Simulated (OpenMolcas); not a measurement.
Cm⁴⁺ complex: multiconfigurational calculation (part 2 of 2)

The same run, continued: Cm⁴⁺ with 7 ligands (F; pentagonal bipyramid, 2.23 Å), neutralised by 7 outer point charges of +0.43 e, whose field is part of the energies. Method: state-averaged CASSCF, active space 6 electrons in the shell 5f, basis ANO-RCC-VTZP on the metal and ANO-RCC-VDZP on the ligands, DKH2 scalar Hamiltonian, spin-orbit coupling by RASSI with atomic mean-field integrals (OpenMolcas).

### The program's output (extracts), continued
```
--- RASSI ---
SPIN-FREE ENERGIES:
  (Shifted by EMIN (a.u.) =     -31889.3244133821)

 SF State       Relative EMIN(au)   Rel lowest level(eV)    D:o, cm**(-1)

     1             0.0000000000        0.0000000000              0.0000
     2             0.0000000000        0.0000000000              0.0000
     3             0.0018543114        0.0504583830            406.9743
     4             0.0054959475        0.1495523494           1206.2210
     5             0.0054959485        0.1495523773           1206.2213
     6             0.0098056916        0.2668264604           2152.1005
     7             0.0098056916        0.2668264604           2152.1005
     8             0.0922409831        2.5100050182          20244.5558
     9             0.0922409831        2.5100050182          20244.5558
    10             0.0936704753        2.5489034837          20558.2930
    11             0.0936704753        2.5489034837          20558.2930
    12             0.0961058119        2.6151723681          21092.7876
    13             0.0996065993        2.7104336460          21861.1217
    14             0.0997231864        2.7136061420          21886.7096
    15             0.1003158645        2.7297337357          22016.7874
    16             0.1003158645        2.7297337357          22016.7874
    17             0.1010676658        2.7501912917          22181.7887
    18             0.1010676658        2.7501912917          22181.7887
    19             0.1034434096        2.8148385745          22703.2042
    20             0.1034434096        2.8148385745          22703.2042
    21             0.1040777895        2.8321009296          22842.4345
    22             0.1040777895        2.8321009296          22842.4345
    23             0.1053007171        2.8653784861          23110.8361
    24             0.1053007171        2.8653784861          23110.8361
    25             0.1058003778        2.8789749457          23220.4989
    26             0.1058003778        2.8789749457          23220.4989
    27             0.1058386197        2.8800155599          23228.8920
    28             0.1068915477        2.9086671908          23459.9830
    29             0.1068915477        2.9086671908          23459.9830
    30             0.1112504805        3.0272797936          24416.6582
    31             0.1112504805        3.0272797936          24416.6582
    32             0.1114232659        3.0319815239          24454.5802
    33             0.1119584928        3.0465457911          24572.0489
    34             0.1119584928        3.0465457911          24572.0489
    35             0.1119645542        3.0467107292          24573.3793
    36             0.1119645542        3.0467107292          24573.3793
    37             0.1126030644        3.0640854785          24713.5161
    38             0.1126030644        3.0640854785          24713.5161
    39             0.1204218765        3.2768461944          26429.5470
    40             0.1205440791        3.2801714952          26456.3673
Eigenvalues of complex Hamiltonian:
   -----------------------------------
  (Shifted by EMIN (a.u.) =     -31889.3244133821)

 SO State       Relative EMIN(au)   Rel lowest level(eV)    D:o, cm**(-1)

     1            -0.0671190778        0.0000000000              0.0000
     2            -0.0573849756        0.2648784161           2136.3885
     3            -0.0543662870        0.3470211176           2798.9141
     4            -0.0543662859        0.3470211469           2798.9143
     5            -0.0424731065        0.6706510450           5409.1655
     6            -0.0400779332        0.7358270302           5934.8452
     7            -0.0400779321        0.7358270596           5934.8455
     8            -0.0395811821        0.7493443167           6043.8695
     9            -0.0395811820        0.7493443196           6043.8695
    10            -0.0278657425        1.0681376678           8615.1113
    11            -0.0278657426        1.0681376664           8615.1113
    12            -0.0268772435        1.0950360972           8832.0618
    13            -0.0268772435        1.0950360965           8832.0617
    14            -0.0266277111        1.1018262180           8886.8278
    15            -0.0266277105        1.1018262364           8886.8279
    16            -0.0265350433        1.1043478385           8907.1660
    17            -0.0188747929        1.3127938714          10588.3967
    18            -0.0188747929        1.3127938717          10588.3967
    19            -0.0160177274        1.3905385825          11215.4500
    20            -0.0160177274        1.3905385824          11215.4500
    21            -0.0154928485        1.4048212665          11330.6476
    22            -0.0154928484        1.4048212694          11330.6477
    23            -0.0137930101        1.4510762256          11703.7191
    24            -0.0137930100        1.4510762291          11703.7191
    25            -0.0130578813        1.4710800999          11865.0612
    26            -0.0082484732        1.6019507591          12920.6042
    27            -0.0082321780        1.6023941755          12924.1806
    28            -0.0074035415        1.6249425244          13106.0453
    29            -0.0074035415        1.6249425244          13106.0453
    30            -0.0071275863        1.6324516457          13166.6105
    31            -0.0071275863        1.6324516459          13166.6105
    32            -0.0054043918        1.6793421566          13544.8079
    33            -0.0054043919        1.6793421563          13544.8079
    34            -0.0036963079        1.7258214875          13919.6890
    35            -0.0036963072        1.7258215070          13919.6892
    36            -0.0034159559        1.7334502555          13981.2192
    37            -0.0020451511        1.7707517536          14282.0761
    38            -0.0020451511        1.7707517537          14282.0761
    39             0.0022920577        1.8887732182          15233.9834
    40             0.0022920586        1.8887732435          15233.9836
    41             0.0024928189        1.8942362089          15278.0454
Weights of the five most important spin-orbit-free states for each spin-orbit state.

 SO State  Total energy (au)           Spin-free states, spin, and weights
 -------------------------------------------------------------------------------------------------------
    1        -0.067119       2 3.0  0.1170    1 3.0  0.1170   11 2.0  0.0770   10 2.0  0.0770    3 3.0  0.0760
    2        -0.057385       2 3.0  0.2704    1 3.0  0.2704   11 2.0  0.1066   10 2.0  0.1066    6 3.0  0.0634
    3        -0.054366       4 3.0  0.1962    3 3.0  0.1556    8 2.0  0.1047    7 3.0  0.0828    6 3.0  0.0828
    4        -0.054366       5 3.0  0.1962    3 3.0  0.1556    9 2.0  0.1047    6 3.0  0.0828    7 3.0  0.0828
    5        -0.042473       1 3.0  0.2326    2 3.0  0.2326    3 3.0  0.1757    4 3.0  0.0924    5 3.0  0.0924
    6        -0.040078       1 3.0  0.1920    2 3.0  0.1920    7 3.0  0.1161    6 3.0  0.1161    5 3.0  0.0783
    7        -0.040078       2 3.0  0.1920    1 3.0  0.1920    6 3.0  0.1161    7 3.0  0.1161    4 3.0  0.0783
    8        -0.039581       3 3.0  0.2087    6 3.0  0.1598    5 3.0  0.1467    4 3.0  0.1467    1 3.0  0.0824
    9        -0.039581       3 3.0  0.2087    7 3.0  0.1598    4 3.0  0.1467    5 3.0  0.1467    2 3.0  0.0824
   10        -0.027866       2 3.0  0.2300    1 3.0  0.2300    3 3.0  0.2013    4 3.0  0.0892    5 3.0  0.0892
   11        -0.027866       1 3.0  0.2300    2 3.0  0.2300    3 3.0  0.2013    4 3.0  0.0892    5 3.0  0.0892
   12        -0.026877       1 3.0  0.2392    3 3.0  0.1897    5 3.0  0.1284    4 3.0  0.1284    6 3.0  0.0987
```

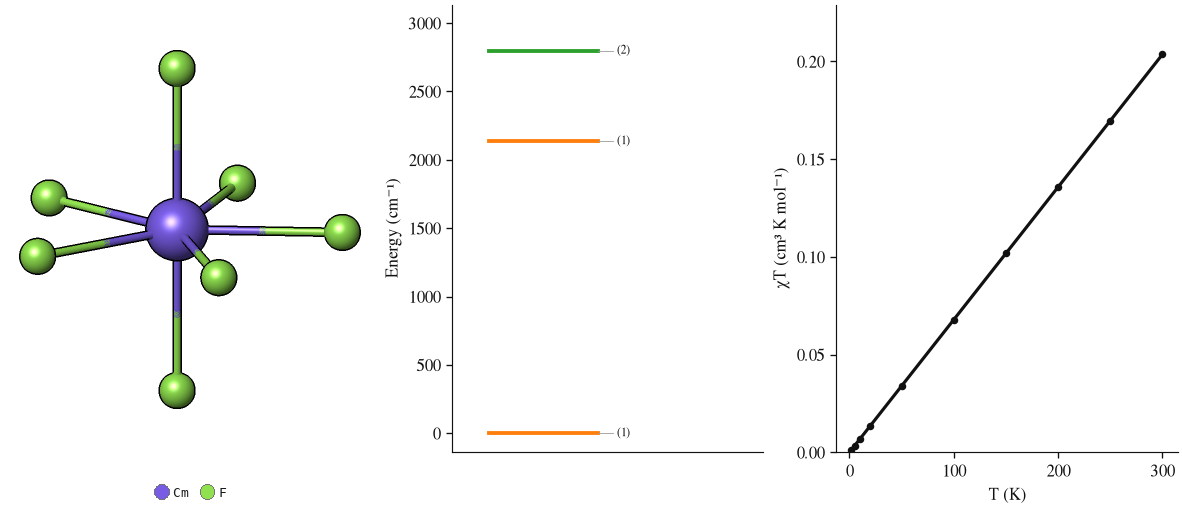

Cm⁴⁺ (5f⁶) with 7 ligands, F⁻, at 2.23 Å (arrangement: pentagonal bipyramid, D5h), axial distortion 1.02, neutralised by outer point charges of +0.43 e, and its levels and susceptibility. Labels give the representation in O, Td, D4 or D3 as the site allows (double group for half-integer spin) where it could be assigned and, in brackets, the degeneracy; spin-free states, where drawn, share the zero of the spin-orbit levels. Powder susceptibility by Van Vleck's formula. The ground level is non-degenerate, 58 % from states of spin multiplicity 7 (of the 140 states of multiplicity 5, 89 enter the spin-orbit step). The next level lies at 2,140 cm⁻¹. χT is close to 0 cm³ K mol⁻¹ at 2 K and 0.204 at 300 K, an effective moment of 1.28 μB. The active orbitals hold 98 to 99 % metal character (Löwdin), and the Mulliken charge of the metal is +2.78.

### Key numbers

```
                                 quantity                 value
                                  outcome             converged
      energy of the lowest spin-free term  −31889.32441 hartree
    energy of the lowest spin-orbit level  −31889.39153 hartree
largest spread among components of a term              0.3 cm⁻¹
                                wall time               5.6 min
                              peak memory                 1 GiB
```

### Remarks

Without dynamic correlation the splittings between terms come out too large, often by 20 to 50 %. Caveats: high states of lower spin cut, order of 5f levels may be wrong; covalent bonds, ligand orbitals missing from the active space; distances are set from ionic radii, not optimised; spin-free states above about 39,000 cm⁻¹ are left out of the spin-orbit step.

Hardware used: one thread of Arm Neoverse V2. The host was shared with other jobs.
